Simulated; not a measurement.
## SiNH₃: single-point calculation

The run: single-point calculation of SiNH₃. Method and program: B2PLYP/def2-TZVPP, RKS.

The geometry was optimised with PBE0/def2-SVP.

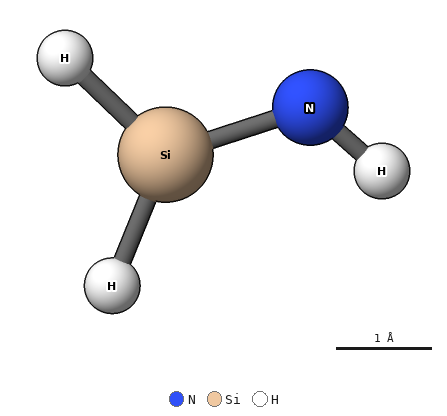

The input geometry (ball-and-stick view, seen on its broad side). Bond lengths as drawn: H–N 1.02 Å, H–Si 1.48 to 1.50 Å and N–Si 1.60 Å.

### Input
```yaml
crystal:
  periodic: [false, false, false]
  atoms:
    - symbol: N
      position_ang: [1.002196, 0.261171, 0.129371]
    - symbol: Si
      position_ang: [-0.582360, 0.463188, -0.011863]
    - symbol: H
      position_ang: [-1.547273, -0.179771, -0.959190]
    - symbol: H
      position_ang: [1.494830, -0.385996, -0.483791]
    - symbol: H
      position_ang: [-1.248193, 1.418108, 0.906774]
basis:
  gaussian: {orbitals: def2-TZVPP}
hamiltonian: {xc: {name: B2PLYP}}
correlation: {frozen_orbitals: {H: 0, "N": 1, Si: 5}}
```

Run on 1 thread of Arm Neoverse V2, 112 GiB of memory available, shared host.

Launch command:
```bash
dft run input.yaml --threads 1 --pin off --max-ram 3480MiB --events-out events.jsonl --progress --plain --runs-dir runs
```

### The program's output
```
Functional definition: B2PLYP
  name "B2PLYP"
  parameter a = 0.53
  parameter c = 0.27
  exchange = (1 - a)*b88_x + a*exact_x
  correlation = (1 - c)*lyp_c + c*(mp2_os + mp2_ss)
667 factors; integrals over basis functions are off by at most 1.2e-3 eV
mean field evaluation 1: about -9401.6631 eV, gradient 5.8e1 eV
mean field evaluation 2: about -9401.6610 eV, gradient 5.8e1 eV
mean field evaluation 4: about -9408.4454 eV, gradient 8.5e0 eV
mean field evaluation 8: about -9408.6657 eV, gradient 2.1e-1 eV
mean field evaluation 16: about -9408.6659 eV, gradient 5.4e-6 eV
mean field -9408.66591331 eV, -345.7620948915 hartree, gradient 5.4e-6 eV, S^2 0.000000; 0 other end points of the search recorded, 0 dependent functions left out
6 core orbitals not correlated: weight in the atoms' cores, before any rotation towards them, 1.000 or more for the frozen orbitals, at most 0.000 for the correlated occupied ones
reference -9408.66604144 eV, -345.7620995999 hartree; 6, 6 occupied and 103, 103 virtual orbitals, 667 factors
second order -11.42400839 eV of doubles, -0.00000000 eV of singles
Total energy: -9411.75052370 eV, -345.8754522324 hartree
```

### Summary

| quantity | value |
| --- | --- |
| outcome | converged |
| total energy | −345.875452 hartree |
| SCF energy | −345.762100 hartree |
| basis functions | 115 |
| SCF solution under orbital rotations | stable |
| wall time | 2.4 s |
| peak memory | 0.14 GiB |
